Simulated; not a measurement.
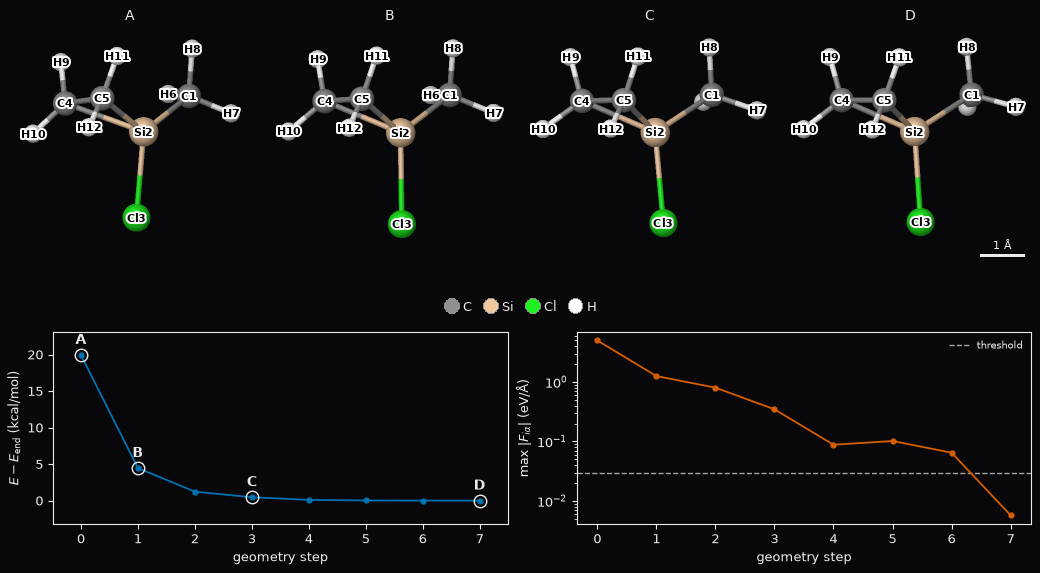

Frames of a relaxation of C₃H₇ClSi (coarse preliminary run), marked on the history of the run. A ball-and-stick model, seen from a free direction.

The start comes from a force field.

The calculation used an electronic-structure code, RKS PBE-D4/def2-SVP.

Input file:
```yaml
crystal:
  periodic: [false, false, false]
  atoms:
    - {symbol: C, position_ang: [-1.117700, -0.800600, 1.165100]}
    - {symbol: Si, position_ang: [0.372600, -0.545200, 0.231300]}
    - {symbol: Cl, position_ang: [2.068000, -0.915600, 1.212900]}
    - {symbol: C, position_ang: [0.586900, 1.213000, -0.508400]}
    - {symbol: C, position_ang: [0.506400, 0.059400, -1.483600]}
    - {symbol: H, position_ang: [-1.266800, -0.004800, 1.957200]}
    - {symbol: H, position_ang: [-1.204600, -1.743900, 1.619200]}
    - {symbol: H, position_ang: [-2.006600, -0.629200, 0.503000]}
    - {symbol: H, position_ang: [-0.378400, 1.813100, -0.344900]}
    - {symbol: H, position_ang: [1.450600, 1.699700, -0.263200]}
    - {symbol: H, position_ang: [-0.378300, -0.054900, -2.077000]}
    - {symbol: H, position_ang: [1.444800, -0.146200, -1.977700]}
basis:
  gaussian: {orbitals: def2-SVP}
hamiltonian: {xc: pbe, dispersion: d4}
relax: {f_tol: 0.03, max_steps: 200}
```

Command:
```bash
dft run in.yaml --threads 4 --pin off --events-out ev --progress --plain --max-ram 10444MiB
```

Question: Describe the path.

Answer: The energy falls by 19.9 kcal/mol in 7 geometry steps. The largest force component goes from 5 to 0.0058 eV/Å. H6 moves most after the best rigid fit: 0.54 Å. By element the largest moves are H 0.54 Å, Si 0.31 Å, Cl 0.18 Å, C 0.11 Å. Near-neighbour distances that change, for instance: C1–Si2 1.777 → 1.870 Å, Si2–Cl3 1.994 → 2.085 Å, C4–H10 1.021 → 1.104 Å, Si2–C4 1.919 → 1.856 Å. Bond angles that change, for instance: Cl3–Si2–C4 105.4° → 117.3°, Si2–C4–H9 109.3° → 120.2°, C5–C4–H10 124.3° → 115.8°. Cost: 9.5 s on 4 threads of Arm Neoverse V2 (shared host). From step 0 to 1: Cl3 moves most (0.20 Å), energy −15.5 kcal/mol. From step 1 to 3: H6 moves most (0.35 Å), energy −3.99 kcal/mol. From step 3 to 7: H6 moves most (0.15 Å), energy −0.47 kcal/mol.

| step | E − E(0), kcal/mol | largest force component, eV/Å |
| --- | --- | --- |
| 0 | 0.00 | 4.9907 |
| 1 | -15.47 | 1.2595 |
| 2 | -18.70 | 0.8037 |
| 3 | -19.46 | 0.3482 |
| 4 | -19.83 | 0.0883 |
| 5 | -19.91 | 0.1019 |
| 6 | -19.92 | 0.0649 |
| 7 | -19.93 | 0.0058 |
